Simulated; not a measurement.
# CH7FO3Si: geometry relaxation (part 1 of 2)

System: CH7FO3Si.
Method: RKS LDA/def2-SVP.

The input holds or restrains some coordinates. It belongs to a series of runs on one base structure; here: pulled along the bonds that form and break, towards end A. Figures and captions count atoms from 1; the log counts them from 0 in places.

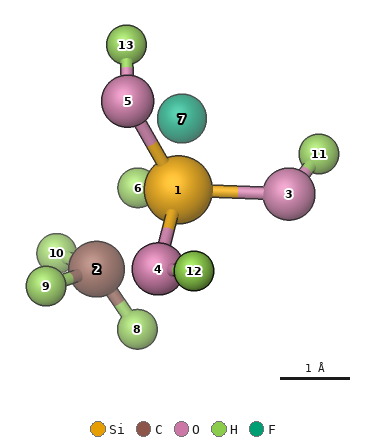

Fig. 1: The input geometry (ball-and-stick view, seen at a tilt; atoms are numbered from 1 in the order of the input). Bond lengths as drawn: C–H 1.08 to 1.09 Å, H–O 0.95 Å and O–Si 1.62 to 1.63 Å.

### Input file
```yaml
crystal:
  periodic: [false, false, false]
  atoms:
    - { symbol: Si, position_ang: [-0.1591, 0.277, -0.541] }
    - { symbol: C, position_ang: [0.6212, -1.036, 1.0068] }
    - { symbol: O, position_ang: [-1.7548, 0.254, -0.8424] }
    - { symbol: O, position_ang: [0.4066, -0.7871, -1.6381] }
    - { symbol: O, position_ang: [0.7297, 1.6, -0.8348] }
    - { symbol: H, position_ang: [-0.0579, 0.1319, 1.3488] }
    - { symbol: F, position_ang: [-0.6519, 1.1685, 1.1885] }
    - { symbol: H, position_ang: [-0.0148, -1.9102, 0.9656] }
    - { symbol: H, position_ang: [1.5281, -1.2397, 0.4516] }
    - { symbol: H, position_ang: [0.9501, -0.902, 2.0419] }
    - { symbol: H, position_ang: [-2.3335, 0.7983, -0.3133] }
    - { symbol: H, position_ang: [0.1099, -0.732, -2.5414] }
    - { symbol: H, position_ang: [0.6265, 2.3774, -0.2922] }
basis:
  gaussian: { orbitals: def2-SVP }
hamiltonian:
  xc: lda
relax:
  f_tol: 0.15
  max_steps: 25
  restrain:
    - { distance: [0, 6], at: 2.98, k: 30.0 }
    - { distance: [5, 1], at: 2.37, k: 30.0 }
    - { distance: [0, 1], at: 1.87, k: 30.0 }
    - { distance: [5, 6], at: 0.88, k: 30.0 }
output:
  orbitals: {}
```

Command:
```bash
dft run input.yaml --threads 4 --pin off --max-ram 5120MiB --backend cpu --events-out ev --progress --plain --runs-dir out
```

### The program's output
```
The last accepted step is kept in [file] (removed where the run ends without a failure and the disk answers)
Engine: dft, aarch64-unknown-linux-gnu
Functional definition: SPW92
  exchange = slater_x
  correlation = pw_c
1337 factors; their error is unknown
mean field evaluation 1: about -17757.0152 eV, gradient 1.0e2 eV
mean field evaluation 2: about -17717.7002 eV, gradient 1.7e2 eV
mean field evaluation 4: about -17776.0421 eV, gradient 9.4e0 eV
mean field evaluation 8: about -17776.1878 eV, gradient 1.8e-1 eV
mean field evaluation 16: about -17776.1229 eV, gradient 5.5e-4 eV
mean field -17776.12294619 eV, -653.2604691838 hartree, gradient 5.5e-5 eV, S^2 0.000000; 0 other end points of the search recorded, 0 dependent functions left out
the calculation of the forces begins
reference -17776.12297861 eV, -653.2604703749 hartree; 30, 30 occupied and 93, 93 virtual orbitals, 1337 factors
relax step   1: F+E_penalty+E_count = -17776.12294619 eV  Δ(F+E_penalty+E_count) = +0.000e0 eV  max|allowed force component| = 1.403e0 eV/Å  E_restraint = 31.47532795 eV  max|allowed force component, restraints' pulls added| = 3.303e1 eV/Å  Δτ_max = 0.0000 Å  (29 SCF iters, accepted)
  distance Si 0 - F 6 = 2.0072 Å
  distance H 5 - C 1 = 1.3936 Å
  distance Si 0 - C 1 = 2.1745 Å
  distance H 5 - F 6 = 1.2054 Å
these checks for a lower state are left out or cut short: starts, cluster_reference, orbital_swaps, neighbouring_geometries, increment
1337 factors; their error is unknown
mean field -17776.06345460 eV, -653.2582829080 hartree, gradient 5.4e-6 eV, S^2 0.000000; 0 other end points of the search recorded, 0 dependent functions left out
[... from here on the field's lines of each further geometry are left out, up to the last ...]
relax step   2: F+E_penalty+E_count = -17776.06345460 eV  Δ(F+E_penalty+E_count) = +5.949e-2 eV  max|allowed force component| = 3.193e0 eV/Å  E_restraint = 16.73716181 eV  max|allowed force component, restraints' pulls added| = 2.340e1 eV/Å  Δτ_max = 0.1947 Å  (35 SCF iters, accepted)
relax step   3: F+E_penalty+E_count = -17775.78158990 eV  Δ(F+E_penalty+E_count) = +2.819e-1 eV  max|allowed force component| = 4.817e0 eV/Å  E_restraint = 7.06294521 eV  max|allowed force component, restraints' pulls added| = 1.210e1 eV/Å  Δτ_max = 0.1947 Å  (34 SCF iters, accepted)
relax step   4: F+E_penalty+E_count = -17775.89690575 eV  Δ(F+E_penalty+E_count) = -1.153e-1 eV  max|allowed force component| = 4.034e0 eV/Å  E_restraint = 1.69274832 eV  max|allowed force component, restraints' pulls added| = 5.799e0 eV/Å  Δτ_max = 0.1942 Å  (29 SCF iters, accepted)
relax step   5: F+E_penalty+E_count = -17776.50920743 eV  Δ(F+E_penalty+E_count) = -6.123e-1 eV  max|allowed force component| = 1.965e0 eV/Å  E_restraint = 0.06499334 eV  max|allowed force component, restraints' pulls added| = 1.466e0 eV/Å  Δτ_max = 0.1948 Å  (28 SCF iters, accepted)
relax step   6: F+E_penalty+E_count = -17776.85028999 eV  Δ(F+E_penalty+E_count) = -3.411e-1 eV  max|allowed force component| = 7.243e-1 eV/Å  E_restraint = 0.07753891 eV  max|allowed force component, restraints' pulls added| = 2.254e0 eV/Å  Δτ_max = 0.1907 Å  (34 SCF iters, accepted)
relax step   7: F+E_penalty+E_count = -17776.97044241 eV  Δ(F+E_penalty+E_count) = -1.202e-1 eV  max|allowed force component| = 1.306e0 eV/Å  E_restraint = 0.02472186 eV  max|allowed force component, restraints' pulls added| = 3.257e-1 eV/Å  Δτ_max = 0.1999 Å  (29 SCF iters, accepted)
relax step   8: F+E_penalty+E_count = -17777.00319314 eV  Δ(F+E_penalty+E_count) = -3.275e-2 eV  max|allowed force component| = 1.275e0 eV/Å  E_restraint = 0.02685806 eV  max|allowed force component, restraints' pulls added| = 3.486e-1 eV/Å  Δτ_max = 0.0783 Å  (29 SCF iters, accepted)
relax step   9: F+E_penalty+E_count = -17777.02959603 eV  Δ(F+E_penalty+E_count) = -2.640e-2 eV  max|allowed force component| = 4.647e-1 eV/Å  E_restraint = 0.05632776 eV  max|allowed force component, restraints' pulls added| = 1.324e0 eV/Å  Δτ_max = 0.1919 Å  (29 SCF iters, rejected (line search))
relax step  10: F+E_penalty+E_count = -17777.03394813 eV  Δ(F+E_penalty+E_count) = -3.075e-2 eV  max|allowed force component| = 9.875e-1 eV/Å  E_restraint = 0.03752238 eV  max|allowed force component, restraints' pulls added| = 4.323e-1 eV/Å  Δτ_max = 0.0928 Å  (29 SCF iters, accepted)
relax step  11: F+E_penalty+E_count = -17777.03316855 eV  Δ(F+E_penalty+E_count) = +7.796e-4 eV  max|allowed force component| = 1.234e0 eV/Å  E_restraint = 0.03162180 eV  max|allowed force component, restraints' pulls added| = 5.831e-2 eV/Å  Δτ_max = 0.1000 Å  (29 SCF iters, accepted)
relax step  12: F+E_penalty+E_count = -17777.04918032 eV  Δ(F+E_penalty+E_count) = -1.601e-2 eV  max|allowed force component| = 3.482e-1 eV/Å  E_restraint = 0.05956181 eV  max|allowed force component, restraints' pulls added| = 1.529e0 eV/Å  Δτ_max = 0.1482 Å  (30 SCF iters, rejected (line search))
relax step  13: F+E_penalty+E_count = -17777.04058437 eV  Δ(F+E_penalty+E_count) = -7.416e-3 eV  max|allowed force component| = 1.037e0 eV/Å  E_restraint = 0.03718946 eV  max|allowed force component, restraints' pulls added| = 4.201e-1 eV/Å  Δτ_max = 0.0723 Å  (29 SCF iters, accepted)
relax step  14: F+E_penalty+E_count = -17777.04464994 eV  Δ(F+E_penalty+E_count) = -4.066e-3 eV  max|allowed force component| = 1.071e0 eV/Å  E_restraint = 0.03657570 eV  max|allowed force component, restraints' pulls added| = 3.727e-1 eV/Å  Δτ_max = 0.0750 Å  (29 SCF iters, accepted)
relax step  15: F+E_penalty+E_count = -17777.06310206 eV  Δ(F+E_penalty+E_count) = -1.845e-2 eV  max|allowed force component| = 7.044e-1 eV/Å  E_restraint = 0.04800806 eV  max|allowed force component, restraints' pulls added| = 9.554e-1 eV/Å  Δτ_max = 0.1106 Å  (30 SCF iters, accepted)
relax step  16: F+E_penalty+E_count = -17777.12803855 eV  Δ(F+E_penalty+E_count) = -6.494e-2 eV  max|allowed force component| = 1.054e0 eV/Å  E_restraint = 0.04457366 eV  max|allowed force component, restraints' pulls added| = 3.763e-1 eV/Å  Δτ_max = 0.1688 Å  (35 SCF iters, accepted)
relax step  17: F+E_penalty+E_count = -17777.25332342 eV  Δ(F+E_penalty+E_count) = -1.253e-1 eV  max|allowed force component| = 1.247e0 eV/Å  E_restraint = 0.24398725 eV  max|allowed force component, restraints' pulls added| = 4.106e0 eV/Å  Δτ_max = 0.1952 Å  (35 SCF iters, rejected (line search))
relax step  18: F+E_penalty+E_count = -17777.20025455 eV  Δ(F+E_penalty+E_count) = -7.222e-2 eV  max|allowed force component| = 8.382e-1 eV/Å  E_restraint = 0.06024275 eV  max|allowed force component, restraints' pulls added| = 6.404e-1 eV/Å  Δτ_max = 0.0976 Å  (30 SCF iters, accepted)
relax step  19: F+E_penalty+E_count = -17777.28439624 eV  Δ(F+E_penalty+E_count) = -8.414e-2 eV  max|allowed force component| = 8.133e-1 eV/Å  E_restraint = 0.07964511 eV  max|allowed force component, restraints' pulls added| = 7.810e-1 eV/Å  Δτ_max = 0.1000 Å  (28 SCF iters, accepted)
relax step  20: F+E_penalty+E_count = -17777.34627642 eV  Δ(F+E_penalty+E_count) = -6.188e-2 eV  max|allowed force component| = 7.570e-1 eV/Å  E_restraint = 0.11987047 eV  max|allowed force component, restraints' pulls added| = 1.253e0 eV/Å  Δτ_max = 0.1463 Å  (30 SCF iters, accepted)
relax step  21: F+E_penalty+E_count = -17777.32774929 eV  Δ(F+E_penalty+E_count) = +1.853e-2 eV  max|allowed force component| = 1.242e0 eV/Å  E_restraint = 0.06109405 eV  max|allowed force component, restraints' pulls added| = 3.821e-1 eV/Å  Δτ_max = 0.2000 Å  (29 SCF iters, accepted)
relax step  22: F+E_penalty+E_count = -17777.31554035 eV  Δ(F+E_penalty+E_count) = +1.221e-2 eV  max|allowed force component| = 1.266e0 eV/Å  E_restraint = 0.06799772 eV  max|allowed force component, restraints' pulls added| = 8.223e-1 eV/Å  Δτ_max = 0.1999 Å  (35 SCF iters, rejected (line search))
the calculation of the forces begins
reference -17777.35028223 eV, -653.3055729511 hartree; 30, 30 occupied and 93, 93 virtual orbitals, 1337 factors
relax step  23: F+E_penalty+E_count = -17777.35025042 eV  Δ(F+E_penalty+E_count) = -2.250e-2 eV  max|allowed force component| = 1.214e0 eV/Å  E_restraint = 0.06527089 eV  max|allowed force component, restraints' pulls added| = 9.924e-2 eV/Å  Δτ_max = 0.1000 Å  (30 SCF iters, accepted)
  distance Si 0 - F 6 = 2.9667 Å
  distance H 5 - C 1 = 2.3946 Å
  distance Si 0 - C 1 = 1.8554 Å
  distance H 5 - F 6 = 0.9379 Å
1337 factors; their error is unknown
mean field evaluation 192: about -17777.3502 eV, gradient 3.5e-2 eV
```

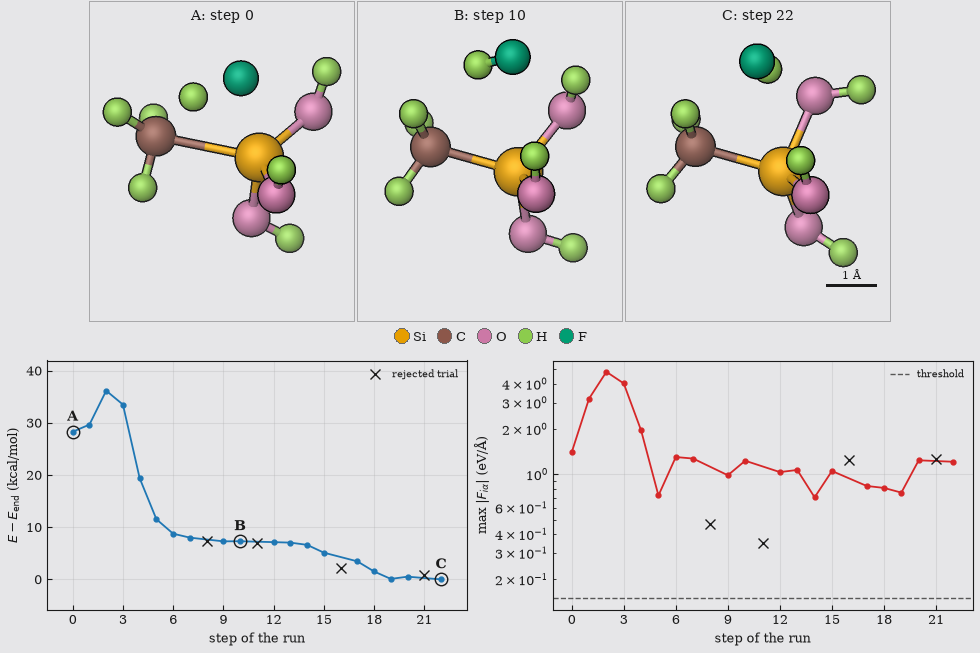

Fig. 2: Frames of the restrained relaxation (ball-and-stick view, seen at a tilt) above the curves, on which the letters mark them (the first geometry is step 0 here and step 1 in the log).

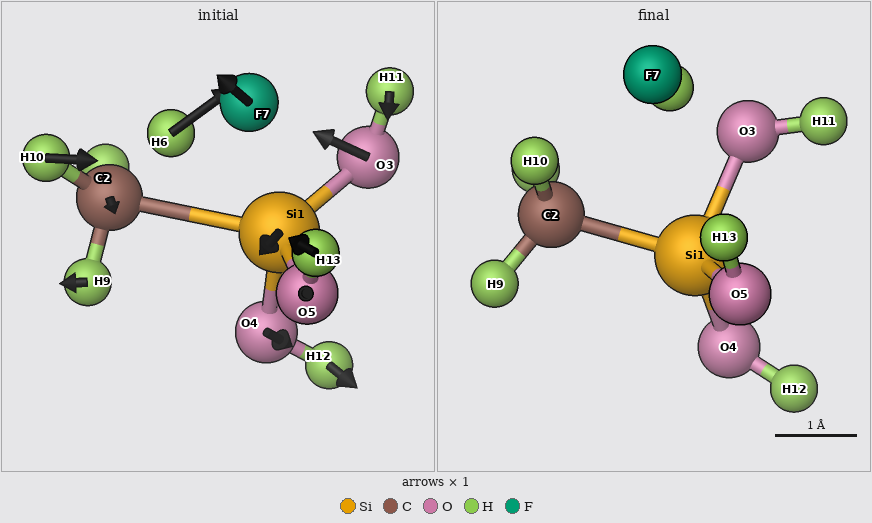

Fig. 3: Before (left) and after (right) the restrained relaxation, at one scale (ball-and-stick view, seen at a tilt). The black arrows give the displacements, at true length. Over 22 geometry steps the energy falls by 28.3 kcal/mol. Largest force component: 1.4 eV/Å at the start, 1.2 eV/Å at the end. The line search rejected the trial steps at points 8, 11, 16, 21 (counted from 0) and went back. H6 moves most after the best rigid fit: 0.98 Å. By element the largest moves are H 0.98 Å, O 0.79 Å, F 0.69 Å, Si 0.48 Å, C 0.23 Å. Among the contacts that change: Si1–C2 2.175 → 1.855 Å, H6–F7 1.205 → 0.938 Å, Si1–O3 1.624 → 1.695 Å, Si1–O5 1.621 → 1.656 Å. New bonds form: H6–F7 (1.21 → 0.94 Å). Among the angles that change: Si1–C2–H10 135.0° → 108.3°, C2–Si1–O4 87.7° → 114.2°, C2–Si1–O3 118.4° → 96.8°. (Atoms are counted from 1 in the order of the input.)

```
mean field -17777.35025042 eV, -653.3055717821 hartree, gradient 9.7e-6 eV, S^2 0.000000; 1 other end points of the search recorded, 0 dependent functions left out
the calculation of the forces begins
reference -17777.35028223 eV, -653.3055729511 hartree; 30, 30 occupied and 93, 93 virtual orbitals, 1337 factors
Total energy: -17777.35028223 eV, -653.3055729511 hartree
Atom 0 at     0.074118    -0.119191    -0.673802 Å, force     0.172977    -0.118264     0.603796 eV/Å
Atom 1 at     0.709224    -1.055516     0.796757 Å, force     0.301568    -0.292506    -0.534002 eV/Å
Atom 2 at    -1.513600     0.079776    -0.114677 Å, force    -0.021627     0.082239    -0.035899 eV/Å
Atom 3 at     0.207709    -0.927932    -2.093915 Å, force    -0.049137     0.036767     0.018797 eV/Å
Atom 4 at     0.684547     1.406707    -0.879962 Å, force    -0.038745    -0.065420    -0.007695 eV/Å
Atom 5 at    -0.854173     0.688961     1.293296 Å, force    -1.214236    -0.765225    -0.872251 eV/Å
Atom 6 at    -0.488631     1.362669     1.833882 Å, force     0.789092     1.117891     0.745244 eV/Å
Atom 7 at     0.046091    -1.922449     1.003128 Å, force    -0.011425     0.017292    -0.009964 eV/Å
Atom 8 at     1.742234    -1.437389     0.663666 Å, force     0.007016     0.004051    -0.016789 eV/Å
Atom 9 at     0.691679    -0.378233     1.673825 Å, force    -0.012432     0.031851    -0.004254 eV/Å
Atom 10 at    -2.041190     0.784636    -0.542760 Å, force     0.033773    -0.085192     0.037898 eV/Å
Atom 11 at     0.185790    -0.396718    -2.910464 Å, force     0.025790    -0.004418     0.036752 eV/Å
Atom 12 at     0.556302     1.914778    -0.048975 Å, force     0.017386     0.040933     0.038366 eV/Å
Dipole moment:    -0.196350     0.110592    -0.353701 e Å
```

### Trajectory as extended XYZ (Å, eV, eV/Å), 23 frames, from step=1 to step=23
```
13
Properties=species:S:1:pos:R:3:forces:R:3 step=1 energy=-17776.12295
Si   -0.1591    0.2770   -0.5410    0.3187  -0.4213   1.4002
C     0.6212   -1.0360    1.0068   -0.9529   1.4031  -0.5422
O    -1.7548    0.2540   -0.8424   -0.3232  -0.7478  -0.8993
O     0.4066   -0.7871   -1.6381    0.7454  -0.7410   0.6213
O     0.7297    1.6000   -0.8348    0.8092  -0.1316  -0.9607
H    -0.0579    0.1319    1.3488    0.0879   0.0896  -0.4443
F    -0.6519    1.1685    1.1885    0.1600  -0.3488   0.2192
H    -0.0148   -1.9102    0.9656   -0.5821  -0.7066  -0.0652
H     1.5281   -1.2397    0.4516    0.7209   0.0300  -0.5940
H     0.9501   -0.9020    2.0419    0.1453   0.1565   0.7164
H    -2.3335    0.7983   -0.3133   -0.4080   0.5919   0.7070
H     0.1099   -0.7320   -2.5414   -0.4448   0.1678  -0.9173
H     0.6265    2.3774   -0.2922   -0.2763   0.6582   0.7589
13
Properties=species:S:1:pos:R:3:forces:R:3 step=2 energy=-17776.06345
Si   -0.1151    0.2018   -0.5851   -0.2719   0.6391   2.5265
C     0.6547   -1.0963    0.9371   -2.1537   3.1935   1.4349
O    -1.7452    0.2415   -0.8487    0.1390  -0.2415  -0.1392
O     0.4263   -0.8185   -1.6618    1.1532  -1.7027  -0.9245
O     0.7362    1.5866   -0.8420    0.1727  -0.1633  -0.1987
H    -0.1526    0.2978    1.3867   -0.3789   0.8959   0.0635
F    -0.6858    1.2299    1.3464    0.6195  -1.1454   0.1717
H    -0.0206   -1.9275    0.9589   -0.6301  -1.1759  -0.2839
H     1.5532   -1.2498    0.4326    2.1288  -0.6839  -1.3441
H     0.9471   -0.9038    2.0262   -0.3392   0.2002  -0.7802
H    -2.3267    0.7993   -0.3089    0.1743   0.1560   0.2652
H     0.1070   -0.7334   -2.5541   -0.3695   0.0720  -1.0984
H     0.6217    2.3726   -0.2874   -0.2442  -0.0440   0.3073
13
Properties=species:S:1:pos:R:3:forces:R:3 step=3 energy=-17775.78159
Si   -0.0625    0.1116   -0.6302   -1.7102   3.3262   4.8172
C     0.6752   -1.1383    0.8691   -2.7892   3.8524   2.6987
O    -1.7333    0.2366   -0.8477    0.8809  -0.2973   0.0881
O     0.4469   -0.8528   -1.6933    1.8810  -3.2049  -3.0092
O     0.7348    1.5758   -0.8421   -0.1761  -0.7636   0.0348
H    -0.2435    0.4585    1.4485    0.7136  -1.0777   0.2458
F    -0.7139    1.2802    1.4861   -0.5700   0.9438   0.1075
H    -0.0275   -1.9430    0.9535   -0.4718  -1.3191  -0.4344
H     1.5854   -1.2628    0.4126    2.8493  -1.1078  -1.5699
H     0.9384   -0.9004    2.0039   -0.5345   0.1415  -1.7967
H    -2.3200    0.8003   -0.3061    0.5439  -0.0459   0.0742
H     0.1030   -0.7334   -2.5701   -0.3438  -0.0038  -1.3693
H     0.6170    2.3679   -0.2841   -0.2731  -0.4437   0.1132
13
Properties=species:S:1:pos:R:3:forces:R:3 step=4 energy=-17775.89691
Si   -0.0146    0.0331   -0.6342   -2.0285   3.7394   4.0343
C     0.6762   -1.1527    0.8032   -1.6141   3.0813   2.6001
O    -1.7025    0.2289   -0.8386    1.1796  -0.4991   0.2169
O     0.4760   -0.9057   -1.7498    1.4435  -2.5107  -2.6752
O     0.7263    1.5503   -0.8345   -0.1590  -1.1269   0.1652
H    -0.3253    0.6065    1.5417    1.6607  -2.7863  -0.0876
F    -0.7722    1.3824    1.6406   -1.4951   2.5706   0.1947
H    -0.0333   -1.9678    0.9403   -0.0136  -0.9190  -0.5773
H     1.6410   -1.2901    0.3835    1.4329  -1.0376  -0.7951
H     0.9206   -0.8934    1.9474   -0.5364   0.1944  -1.9567
H    -2.2999    0.7965   -0.3068    0.7176  -0.1354   0.0106
H     0.0985   -0.7388   -2.6093   -0.3037   0.0401  -1.1849
H     0.6093    2.3510   -0.2836   -0.2837  -0.6106   0.0549
13
Properties=species:S:1:pos:R:3:forces:R:3 step=5 energy=-17776.50921
Si    0.0144   -0.0143   -0.6156   -1.1409   1.9646   1.0139
C     0.6670   -1.1296    0.7612   -0.4475   1.3243   1.6865
O    -1.6485    0.1916   -0.8108    0.6101  -0.4824   0.2280
O     0.4950   -0.9494   -1.8247    0.3741  -0.7516  -1.1033
O     0.7289    1.4926   -0.8098    0.1211  -0.6816   0.1750
H    -0.3861    0.7320    1.6777    1.1586  -1.9350  -0.0292
F    -0.8483    1.5124    1.7499   -0.9948   1.6859  -0.0866
H    -0.0173   -1.9923    0.8880    0.2630  -0.3028  -0.4591
H     1.6722   -1.3444    0.3675    0.1437  -0.5838  -0.2004
H     0.8806   -0.8343    1.8538   -0.3210   0.2510  -1.0098
H    -2.2328    0.7800   -0.2934    0.5574  -0.0652   0.0659
H     0.0869   -0.7364   -2.6760   -0.0775   0.0306  -0.3775
H     0.5880    2.2921   -0.2678   -0.2462  -0.4540   0.0967
13
Properties=species:S:1:pos:R:3:forces:R:3 step=6 energy=-17776.85029
Si    0.0265   -0.0369   -0.6584   -0.4281   0.7243   0.3850
C     0.6481   -1.0838    0.7578   -0.1334   0.3798   0.5069
O    -1.6158    0.1433   -0.7833   -0.1274  -0.3154   0.0097
O     0.4947   -0.9612   -1.9250    0.0115  -0.0791  -0.2537
O     0.7472    1.4449   -0.7918    0.3500  -0.0357  -0.0489
H    -0.3970    0.7476    1.8675   -0.0904   0.1480  -0.1502
F    -0.8571    1.5629    1.7031    0.2004  -0.3423  -0.1245
H     0.0004   -1.9848    0.8465    0.1593   0.0048  -0.0678
H     1.6574   -1.3806    0.3935   -0.0437  -0.1503   0.1466
H     0.7991   -0.6852    1.8075   -0.1023   0.0050  -0.5583
H    -2.1480    0.7470   -0.2328    0.4158   0.0012   0.0850
H     0.0754   -0.7220   -2.7707    0.0140   0.0062  -0.0359
H     0.5693    2.2090   -0.2138   -0.2256  -0.3466   0.1060
```

The LDA/def2-SVP relaxation behind this (13 atoms in its input) took 39 s of wall time on 4 threads of Arm Neoverse N1, with a peak memory of 0.17 GiB. The host was shared, and the program was a development build.
